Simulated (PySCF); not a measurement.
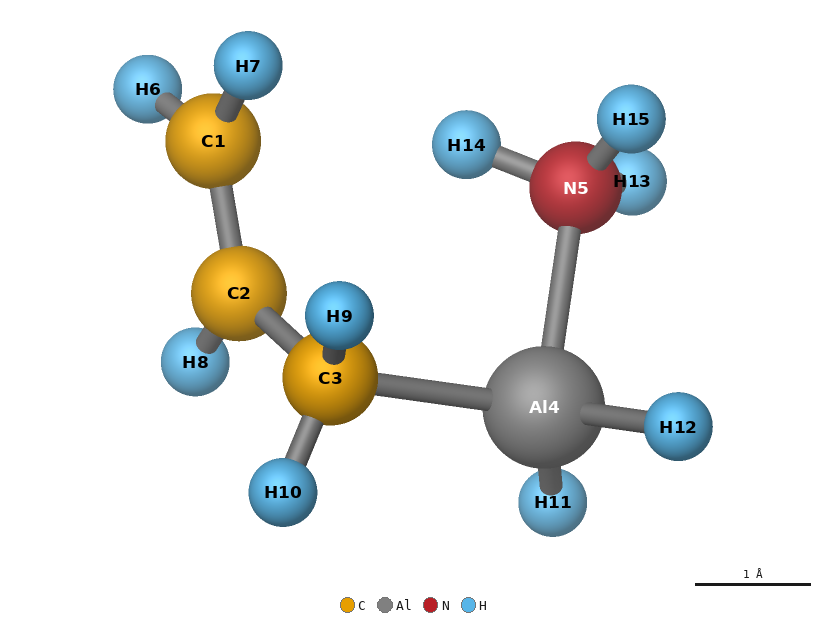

Orthographic view with a scale bar. Computed geometry: PBE0-D3(BJ)/def2-SVP optimisation. No frequency run is at hand to confirm it as a minimum.

Reconstruct the coordinates (Å) as seen: x to the right, y up, z towards the viewer, origin at the mean of the atomic positions.

```xyz
15
C3H10AlN
C   -1.68   1.16  -0.15
C   -1.45  -0.17  -0.10
C   -0.65  -0.91   0.89
Al   1.21  -1.17   0.14
N    1.49   0.75  -0.53
H   -2.25   1.61  -0.96
H   -1.37   1.82   0.67
H   -1.83  -0.77  -0.94
H   -0.57  -0.37   1.85
H   -1.07  -1.91   1.09
H    1.29  -2.00  -1.23
H    2.38  -1.33   1.22
H    1.98   0.81  -1.42
H    0.54   1.13  -0.67
H    1.97   1.35   0.14
```

The PBE0-D3(BJ)/def2-SVP geometry optimisation behind this (15 atoms in its input) needed 91 s on one thread of Arm Neoverse V1, with a peak memory of 0.53 GiB. The host was shared with other jobs, which can slow a run.
